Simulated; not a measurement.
The system is Pt wire along [110], 7 atoms a period.

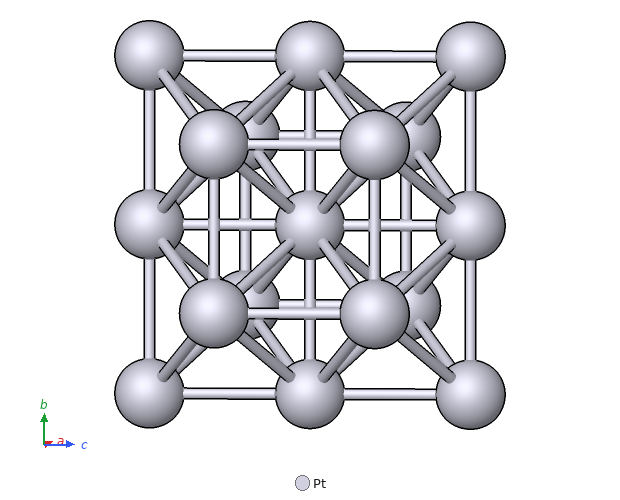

The structure (platinum light grey). 1×1×2 cells are drawn. Some periodic images of atoms are drawn too.

The cell holds 7 atoms: 7 Pt. Cell: a = 10.770 Å, b = 12.414 Å, c = 2.627 Å, α = 90.0°, β = 90.0°, γ = 90.0°. Vacuum lies along a and b. The structure's axis is c.

```
Pt
1.0
    10.77000    0.00000    0.00000
     0.00000   12.41400    0.00000
     0.00000    0.00000    2.62652
Pt
7
Direct
  0.50000 0.72102 0.00000
  0.50000 0.50002 0.00000
  0.31503 0.38948 0.50000
  0.31503 0.61055 0.50000
  0.68497 0.38948 0.50000
  0.68497 0.61055 0.50000
  0.50000 0.27901 0.00000
```

Level of theory: DFT PBE, plane waves, PAW; bands of a perfect wire; PAW set soft_1. Settings: cutoff 420 eV, 1×1×31 k-mesh, smearing width 0.05 eV, PAW set soft 1. Spin-orbit coupling is left out.

Q: Give the electronic bands at this level of theory.

An even count of 126 valence electrons could fill 63 bands, but bands overlap in energy here, so the system is a metal. Of the bands kept, 6 cross the Fermi level on this path.

Electronic bands along the path, in eV, zero at the Fermi level:

```tsv
point	band 61	band 62	band 63	band 64	band 65	band 66	band 67	band 68
Γ	-0.19	-0.16	0.11	0.17	0.17	0.21	0.44	0.54
Z	0.17	0.59	0.81	2.46	2.87	3.21	3.98	4.00
```

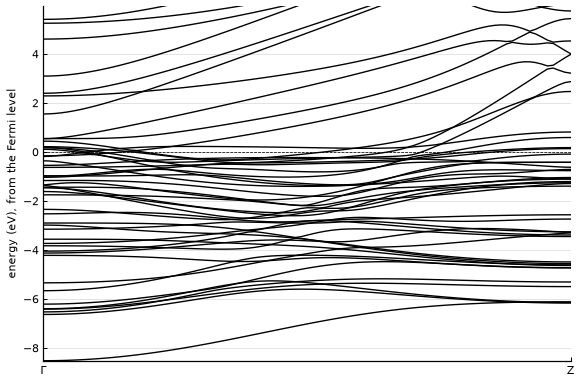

Electronic bands along the path.

Cost of the run (SCF, bands and DOS, PBE, Pt, 7 atoms, k-mesh 1×1×31, cutoff 420 eV): 32 s of wall time on 4 threads of Arm Neoverse V1, shared host.

[Logs are printed without paths, hosts, clocks, repeated set-up lines and the standing remarks that a program may print on its own settings, such as how far it seeks lower states.]

[Hosts, paths, dates, database ids (printed as entryN), source tags and the programs' standing remarks are cut or masked in the printed files.]
